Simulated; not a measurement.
Molecular dynamics, with input and output: CH3NSTe (part 1 of 3)

System: CH3NSTe.
Method: RKS PBE/def2-SVP.

It belongs to a series of runs on one base structure; here: dynamics from the highest image of the converged band. Figures and captions count atoms from 1; the log counts them from 0 in places.

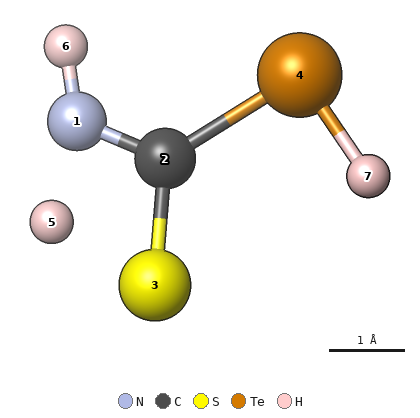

*The input geometry (ball-and-stick view, seen on its broad side; atoms are numbered from 1 in the order of the input).*

Bond lengths as drawn: C–N 1.31 Å, C–S 1.73 Å, C–Te 2.14 Å, H–N 1.03 Å and H–Te 1.68 Å.

## Input file
```yaml
crystal:
  periodic: [false, false, false]
  atoms:
    - { symbol: "N", position_ang: [-0.57143, 1.010631, 0.643834] }
    - { symbol: C, position_ang: [-0.009479, -0.023099, 0.060487] }
    - { symbol: S, position_ang: [0.079017, -1.328064, 1.185174] }
    - { symbol: Te, position_ang: [0.680632, -0.068923, -1.962355] }
    - { symbol: H, position_ang: [-0.601126, 0.093945, 1.709994] }
    - { symbol: H, position_ang: [-0.723609, 1.903971, 0.15154] }
    - { symbol: H, position_ang: [1.207395, -1.656563, -1.834274] }
basis:
  gaussian: { orbitals: def2-SVP }
hamiltonian:
  xc: pbe
md:
  timestep: 0.5
  n_steps: 200
  ensemble: nve
  temperature: 300.0
  initial_velocities: maxwell_boltzmann
  seed: 11715
```

Hardware: 2 threads of Arm Neoverse V1, 24 GiB of memory available, shared host.

Command:
```bash
dft run input.yaml --threads 2 --pin off --max-ram 3072MiB --backend cpu --events-out ev --progress --plain --runs-dir out
```

## The program's output
```
Engine: dft, aarch64-unknown-linux-gnu
Functional definition: PBE
  parameter kappa = 0.804
  parameter beta = 0.06672455060314922
  exchange = pbe_x(kappa = kappa, mu = beta*pi^2/3)
  correlation = pbe_c(beta = beta)
1029 factors; their error is unknown
mean field evaluation 1: about -20679.4868 eV, gradient 6.5e1 eV
mean field evaluation 2: about -20561.3035 eV, gradient 1.7e2 eV
mean field evaluation 4: about -20688.0482 eV, gradient 1.9e1 eV
mean field evaluation 8: about -20689.4362 eV, gradient 2.6e-1 eV
mean field evaluation 16: about -20689.3883 eV, gradient 2.0e-3 eV
mean field -20689.38825441 eV, -760.3209945787 hartree, gradient 2.4e-5 eV, S^2 0.000000; 0 other end points of the search recorded, 0 dependent functions left out
the calculation of the forces begins
reference -20689.38828325 eV, -760.3209956385 hartree; 28, 28 occupied and 59, 59 virtual orbitals, 1029 factors
md step     0: t =     0.00 fs  T =   300.0 K  F+E_penalty+E_count = -20689.38825441 eV  E_kin = 0.193890 eV  conserved = -20689.19436442 eV  (29 SCF iters)
these checks for a lower state are left out or cut short: starts, cluster_reference, orbital_swaps, neighbouring_geometries, increment
1029 factors; their error is unknown
mean field -20689.38600796 eV, -760.3209120231 hartree, gradient 2.0e-5 eV, S^2 0.000000; 0 other end points of the search recorded, 0 dependent functions left out
the calculation of the forces begins
reference -20689.38603681 eV, -760.3209130832 hartree; 28, 28 occupied and 59, 59 virtual orbitals, 1029 factors
md step     1: t =     0.50 fs  T =   296.5 K  F+E_penalty+E_count = -20689.38600796 eV  E_kin = 0.191659 eV  conserved = -20689.19434861 eV  (31 SCF iters)
[... from here on the SCF iterations and repeated set-up lines of each step are left out, up to the last step ...]
md step     2: t =     1.00 fs  T =   286.9 K  F+E_penalty+E_count = -20689.37971399 eV  E_kin = 0.185441 eV  conserved = -20689.19427258 eV  (31 SCF iters)
md step     3: t =     1.50 fs  T =   273.0 K  F+E_penalty+E_count = -20689.37062970 eV  E_kin = 0.176464 eV  conserved = -20689.19416523 eV  (31 SCF iters)
md step     4: t =     2.00 fs  T =   257.5 K  F+E_penalty+E_count = -20689.36050404 eV  E_kin = 0.166445 eV  conserved = -20689.19405912 eV  (31 SCF iters)
md step     5: t =     2.50 fs  T =   243.0 K  F+E_penalty+E_count = -20689.35106241 eV  E_kin = 0.157082 eV  conserved = -20689.19398057 eV  (31 SCF iters)
md step     6: t =     3.00 fs  T =   231.5 K  F+E_penalty+E_count = -20689.34357569 eV  E_kin = 0.149629 eV  conserved = -20689.19394660 eV  (31 SCF iters)
md step     7: t =     3.50 fs  T =   223.8 K  F+E_penalty+E_count = -20689.33858919 eV  E_kin = 0.144627 eV  conserved = -20689.19396179 eV  (31 SCF iters)
md step     8: t =     4.00 fs  T =   219.5 K  F+E_penalty+E_count = -20689.33585293 eV  E_kin = 0.141835 eV  conserved = -20689.19401757 eV  (31 SCF iters)
md step     9: t =     4.50 fs  T =   217.2 K  F+E_penalty+E_count = -20689.33446741 eV  E_kin = 0.140375 eV  conserved = -20689.19409238 eV  (31 SCF iters)
md step    10: t =     5.00 fs  T =   215.2 K  F+E_penalty+E_count = -20689.33323719 eV  E_kin = 0.139082 eV  conserved = -20689.19415472 eV  (31 SCF iters)
md step    11: t =     5.50 fs  T =   212.0 K  F+E_penalty+E_count = -20689.33117390 eV  E_kin = 0.137002 eV  conserved = -20689.19417167 eV  (31 SCF iters)
md step    12: t =     6.00 fs  T =   207.1 K  F+E_penalty+E_count = -20689.32800466 eV  E_kin = 0.133880 eV  conserved = -20689.19412458 eV  (31 SCF iters)
md step    13: t =     6.50 fs  T =   201.8 K  F+E_penalty+E_count = -20689.32445445 eV  E_kin = 0.130432 eV  conserved = -20689.19402268 eV  (31 SCF iters)
md step    14: t =     7.00 fs  T =   198.3 K  F+E_penalty+E_count = -20689.32208752 eV  E_kin = 0.128180 eV  conserved = -20689.19390743 eV  (31 SCF iters)
md step    15: t =     7.50 fs  T =   199.3 K  F+E_penalty+E_count = -20689.32266856 eV  E_kin = 0.128834 eV  conserved = -20689.19383449 eV  (31 SCF iters)
md step    16: t =     8.00 fs  T =   206.5 K  F+E_penalty+E_count = -20689.32732207 eV  E_kin = 0.133481 eV  conserved = -20689.19384078 eV  (31 SCF iters)
md step    17: t =     8.50 fs  T =   219.8 K  F+E_penalty+E_count = -20689.33597917 eV  E_kin = 0.142059 eV  conserved = -20689.19391974 eV  (31 SCF iters)
md step    18: t =     9.00 fs  T =   237.4 K  F+E_penalty+E_count = -20689.34747520 eV  E_kin = 0.153450 eV  conserved = -20689.19402561 eV  (31 SCF iters)
md step    19: t =     9.50 fs  T =   257.1 K  F+E_penalty+E_count = -20689.36023744 eV  E_kin = 0.166135 eV  conserved = -20689.19410275 eV  (31 SCF iters)
md step    20: t =    10.00 fs  T =   277.0 K  F+E_penalty+E_count = -20689.37313049 eV  E_kin = 0.179013 eV  conserved = -20689.19411794 eV  (31 SCF iters)
md step    21: t =    10.50 fs  T =   296.9 K  F+E_penalty+E_count = -20689.38598837 eV  E_kin = 0.191916 eV  conserved = -20689.19407231 eV  (31 SCF iters)
md step    22: t =    11.00 fs  T =   318.2 K  F+E_penalty+E_count = -20689.39962947 eV  E_kin = 0.205636 eV  conserved = -20689.19399319 eV  (31 SCF iters)
md step    23: t =    11.50 fs  T =   342.8 K  F+E_penalty+E_count = -20689.41545236 eV  E_kin = 0.221533 eV  conserved = -20689.19391980 eV  (31 SCF iters)
md step    24: t =    12.00 fs  T =   372.8 K  F+E_penalty+E_count = -20689.43484808 eV  E_kin = 0.240963 eV  conserved = -20689.19388543 eV  (30 SCF iters)
md step    25: t =    12.50 fs  T =   409.7 K  F+E_penalty+E_count = -20689.45867557 eV  E_kin = 0.264767 eV  conserved = -20689.19390866 eV  (30 SCF iters)
md step    26: t =    13.00 fs  T =   453.3 K  F+E_penalty+E_count = -20689.48695908 eV  E_kin = 0.292972 eV  conserved = -20689.19398716 eV  (30 SCF iters)
md step    27: t =    13.50 fs  T =   502.6 K  F+E_penalty+E_count = -20689.51889692 eV  E_kin = 0.324799 eV  conserved = -20689.19409774 eV  (30 SCF iters)
md step    28: t =    14.00 fs  T =   555.4 K  F+E_penalty+E_count = -20689.55318726 eV  E_kin = 0.358986 eV  conserved = -20689.19420159 eV  (30 SCF iters)
md step    29: t =    14.50 fs  T =   610.1 K  F+E_penalty+E_count = -20689.58858561 eV  E_kin = 0.394328 eV  conserved = -20689.19425805 eV  (30 SCF iters)
md step    30: t =    15.00 fs  T =   665.7 K  F+E_penalty+E_count = -20689.62449016 eV  E_kin = 0.430246 eV  conserved = -20689.19424431 eV  (31 SCF iters)
md step    31: t =    15.50 fs  T =   722.7 K  F+E_penalty+E_count = -20689.66126690 eV  E_kin = 0.467095 eV  conserved = -20689.19417239 eV  (30 SCF iters)
md step    32: t =    16.00 fs  T =   782.9 K  F+E_penalty+E_count = -20689.70006690 eV  E_kin = 0.505973 eV  conserved = -20689.19409368 eV  (30 SCF iters)
md step    33: t =    16.50 fs  T =   847.9 K  F+E_penalty+E_count = -20689.74208535 eV  E_kin = 0.548006 eV  conserved = -20689.19407964 eV  (30 SCF iters)
md step    34: t =    17.00 fs  T =   918.1 K  F+E_penalty+E_count = -20689.78753439 eV  E_kin = 0.593348 eV  conserved = -20689.19418635 eV  (30 SCF iters)
md step    35: t =    17.50 fs  T =   990.9 K  F+E_penalty+E_count = -20689.83484506 eV  E_kin = 0.640425 eV  conserved = -20689.19441974 eV  (30 SCF iters)
md step    36: t =    18.00 fs  T =  1061.2 K  F+E_penalty+E_count = -20689.88058795 eV  E_kin = 0.685860 eV  conserved = -20689.19472816 eV  (30 SCF iters)
md step    37: t =    18.50 fs  T =  1122.1 K  F+E_penalty+E_count = -20689.92024589 eV  E_kin = 0.725223 eV  conserved = -20689.19502303 eV  (30 SCF iters)
md step    38: t =    19.00 fs  T =  1167.1 K  F+E_penalty+E_count = -20689.94953897 eV  E_kin = 0.754322 eV  conserved = -20689.19521746 eV  (30 SCF iters)
md step    39: t =    19.50 fs  T =  1192.1 K  F+E_penalty+E_count = -20689.96573032 eV  E_kin = 0.770468 eV  conserved = -20689.19526182 eV  (30 SCF iters)
md step    40: t =    20.00 fs  T =  1196.4 K  F+E_penalty+E_count = -20689.96838566 eV  E_kin = 0.773229 eV  conserved = -20689.19515657 eV  (30 SCF iters)
md step    41: t =    20.50 fs  T =  1182.8 K  F+E_penalty+E_count = -20689.95937941 eV  E_kin = 0.764438 eV  conserved = -20689.19494178 eV  (30 SCF iters)
md step    42: t =    21.00 fs  T =  1156.8 K  F+E_penalty+E_count = -20689.94229381 eV  E_kin = 0.747620 eV  conserved = -20689.19467397 eV  (30 SCF iters)
md step    43: t =    21.50 fs  T =  1125.1 K  F+E_penalty+E_count = -20689.92153803 eV  E_kin = 0.727130 eV  conserved = -20689.19440823 eV  (31 SCF iters)
md step    44: t =    22.00 fs  T =  1094.4 K  F+E_penalty+E_count = -20689.90147211 eV  E_kin = 0.707285 eV  conserved = -20689.19418761 eV  (31 SCF iters)
md step    45: t =    22.50 fs  T =  1070.2 K  F+E_penalty+E_count = -20689.88570253 eV  E_kin = 0.691662 eV  conserved = -20689.19404044 eV  (31 SCF iters)
md step    46: t =    23.00 fs  T =  1056.2 K  F+E_penalty+E_count = -20689.87660648 eV  E_kin = 0.682625 eV  conserved = -20689.19398163 eV  (31 SCF iters)
md step    47: t =    23.50 fs  T =  1053.8 K  F+E_penalty+E_count = -20689.87508456 eV  E_kin = 0.681071 eV  conserved = -20689.19401363 eV  (31 SCF iters)
md step    48: t =    24.00 fs  T =  1062.1 K  F+E_penalty+E_count = -20689.88053190 eV  E_kin = 0.686406 eV  conserved = -20689.19412562 eV  (31 SCF iters)
md step    49: t =    24.50 fs  T =  1078.0 K  F+E_penalty+E_count = -20689.89103210 eV  E_kin = 0.696740 eV  conserved = -20689.19429250 eV  (31 SCF iters)
md step    50: t =    25.00 fs  T =  1097.5 K  F+E_penalty+E_count = -20689.90377864 eV  E_kin = 0.709301 eV  conserved = -20689.19447772 eV  (31 SCF iters)
md step    51: t =    25.50 fs  T =  1115.6 K  F+E_penalty+E_count = -20689.91568177 eV  E_kin = 0.721042 eV  conserved = -20689.19463987 eV  (31 SCF iters)
md step    52: t =    26.00 fs  T =  1128.4 K  F+E_penalty+E_count = -20689.92404037 eV  E_kin = 0.729295 eV  conserved = -20689.19474565 eV  (31 SCF iters)
md step    53: t =    26.50 fs  T =  1133.1 K  F+E_penalty+E_count = -20689.92708080 eV  E_kin = 0.732300 eV  conserved = -20689.19478106 eV  (31 SCF iters)
md step    54: t =    27.00 fs  T =  1128.6 K  F+E_penalty+E_count = -20689.92419489 eV  E_kin = 0.729443 eV  conserved = -20689.19475175 eV  (31 SCF iters)
md step    55: t =    27.50 fs  T =  1115.9 K  F+E_penalty+E_count = -20689.91587074 eV  E_kin = 0.721200 eV  conserved = -20689.19467061 eV  (31 SCF iters)
md step    56: t =    28.00 fs  T =  1096.9 K  F+E_penalty+E_count = -20689.90348929 eV  E_kin = 0.708942 eV  conserved = -20689.19454724 eV  (31 SCF iters)
md step    57: t =    28.50 fs  T =  1075.0 K  F+E_penalty+E_count = -20689.88914083 eV  E_kin = 0.694749 eV  conserved = -20689.19439214 eV  (31 SCF iters)
md step    58: t =    29.00 fs  T =  1053.9 K  F+E_penalty+E_count = -20689.87538931 eV  E_kin = 0.681152 eV  conserved = -20689.19423688 eV  (31 SCF iters)
md step    59: t =    29.50 fs  T =  1037.6 K  F+E_penalty+E_count = -20689.86473893 eV  E_kin = 0.670602 eV  conserved = -20689.19413668 eV  (30 SCF iters)
md step    60: t =    30.00 fs  T =  1028.4 K  F+E_penalty+E_count = -20689.85878595 eV  E_kin = 0.664643 eV  conserved = -20689.19414269 eV  (31 SCF iters)
md step    61: t =    30.50 fs  T =  1026.2 K  F+E_penalty+E_count = -20689.85746578 eV  E_kin = 0.663204 eV  conserved = -20689.19426183 eV  (31 SCF iters)
md step    62: t =    31.00 fs  T =  1028.2 K  F+E_penalty+E_count = -20689.85894570 eV  E_kin = 0.664498 eV  conserved = -20689.19444755 eV  (31 SCF iters)
md step    63: t =    31.50 fs  T =  1030.0 K  F+E_penalty+E_count = -20689.86031096 eV  E_kin = 0.665684 eV  conserved = -20689.19462689 eV  (31 SCF iters)
md step    64: t =    32.00 fs  T =  1027.2 K  F+E_penalty+E_count = -20689.85865231 eV  E_kin = 0.663910 eV  conserved = -20689.19474191 eV  (31 SCF iters)
md step    65: t =    32.50 fs  T =  1016.8 K  F+E_penalty+E_count = -20689.85195921 eV  E_kin = 0.657185 eV  conserved = -20689.19477397 eV  (31 SCF iters)
md step    66: t =    33.00 fs  T =   997.6 K  F+E_penalty+E_count = -20689.83946281 eV  E_kin = 0.644726 eV  conserved = -20689.19473680 eV  (31 SCF iters)
md step    67: t =    33.50 fs  T =   969.9 K  F+E_penalty+E_count = -20689.82148102 eV  E_kin = 0.626823 eV  conserved = -20689.19465796 eV  (31 SCF iters)
md step    68: t =    34.00 fs  T =   935.3 K  F+E_penalty+E_count = -20689.79904656 eV  E_kin = 0.604489 eV  conserved = -20689.19455803 eV  (31 SCF iters)
md step    69: t =    34.50 fs  T =   896.1 K  F+E_penalty+E_count = -20689.77361794 eV  E_kin = 0.579177 eV  conserved = -20689.19444127 eV  (33 SCF iters)
md step    70: t =    35.00 fs  T =   855.2 K  F+E_penalty+E_count = -20689.74701435 eV  E_kin = 0.552715 eV  conserved = -20689.19429973 eV  (32 SCF iters)
md step    71: t =    35.50 fs  T =   816.0 K  F+E_penalty+E_count = -20689.72150705 eV  E_kin = 0.527377 eV  conserved = -20689.19412983 eV  (34 SCF iters)
md step    72: t =    36.00 fs  T =   782.7 K  F+E_penalty+E_count = -20689.69982260 eV  E_kin = 0.505871 eV  conserved = -20689.19395178 eV  (33 SCF iters)
md step    73: t =    36.50 fs  T =   759.6 K  F+E_penalty+E_count = -20689.68477774 eV  E_kin = 0.490960 eV  conserved = -20689.19381728 eV  (32 SCF iters)
md step    74: t =    37.00 fs  T =   749.9 K  F+E_penalty+E_count = -20689.67845500 eV  E_kin = 0.484663 eV  conserved = -20689.19379213 eV  (33 SCF iters)
md step    75: t =    37.50 fs  T =   754.0 K  F+E_penalty+E_count = -20689.68119658 eV  E_kin = 0.487278 eV  conserved = -20689.19391859 eV  (32 SCF iters)
md step    76: t =    38.00 fs  T =   768.7 K  F+E_penalty+E_count = -20689.69097634 eV  E_kin = 0.496792 eV  conserved = -20689.19418451 eV  (32 SCF iters)
md step    77: t =    38.50 fs  T =   787.7 K  F+E_penalty+E_count = -20689.70360567 eV  E_kin = 0.509082 eV  conserved = -20689.19452379 eV  (32 SCF iters)
md step    78: t =    39.00 fs  T =   802.9 K  F+E_penalty+E_count = -20689.71376199 eV  E_kin = 0.518915 eV  conserved = -20689.19484745 eV  (31 SCF iters)
md step    79: t =    39.50 fs  T =   806.6 K  F+E_penalty+E_count = -20689.71638040 eV  E_kin = 0.521302 eV  conserved = -20689.19507885 eV  (32 SCF iters)
md step    80: t =    40.00 fs  T =   793.3 K  F+E_penalty+E_count = -20689.70787324 eV  E_kin = 0.512702 eV  conserved = -20689.19517083 eV  (31 SCF iters)
md step    81: t =    40.50 fs  T =   760.9 K  F+E_penalty+E_count = -20689.68689042 eV  E_kin = 0.491785 eV  conserved = -20689.19510568 eV  (31 SCF iters)
md step    82: t =    41.00 fs  T =   711.3 K  F+E_penalty+E_count = -20689.65459059 eV  E_kin = 0.459697 eV  conserved = -20689.19489326 eV  (31 SCF iters)
md step    83: t =    41.50 fs  T =   649.7 K  F+E_penalty+E_count = -20689.61445256 eV  E_kin = 0.419879 eV  conserved = -20689.19457363 eV  (31 SCF iters)
md step    84: t =    42.00 fs  T =   583.9 K  F+E_penalty+E_count = -20689.57159423 eV  E_kin = 0.377374 eV  conserved = -20689.19422060 eV  (32 SCF iters)
md step    85: t =    42.50 fs  T =   522.4 K  F+E_penalty+E_count = -20689.53157831 eV  E_kin = 0.337646 eV  conserved = -20689.19393214 eV  (31 SCF iters)
md step    86: t =    43.00 fs  T =   472.1 K  F+E_penalty+E_count = -20689.49890149 eV  E_kin = 0.305107 eV  conserved = -20689.19379480 eV  (31 SCF iters)
md step    87: t =    43.50 fs  T =   436.1 K  F+E_penalty+E_count = -20689.47569474 eV  E_kin = 0.281855 eV  conserved = -20689.19383939 eV  (31 SCF iters)
md step    88: t =    44.00 fs  T =   413.5 K  F+E_penalty+E_count = -20689.46127538 eV  E_kin = 0.267256 eV  conserved = -20689.19401901 eV  (31 SCF iters)
md step    89: t =    44.50 fs  T =   400.2 K  F+E_penalty+E_count = -20689.45286684 eV  E_kin = 0.258638 eV  conserved = -20689.19422866 eV  (31 SCF iters)
md step    90: t =    45.00 fs  T =   391.2 K  F+E_penalty+E_count = -20689.44718040 eV  E_kin = 0.252820 eV  conserved = -20689.19436048 eV  (31 SCF iters)
```

Timing: the PBE/def2-SVP dynamics run behind this (7 atoms in its input) took 4.6 min of wall time on 2 threads of Arm Neoverse V1. The machine was shared, and the program was a development build.
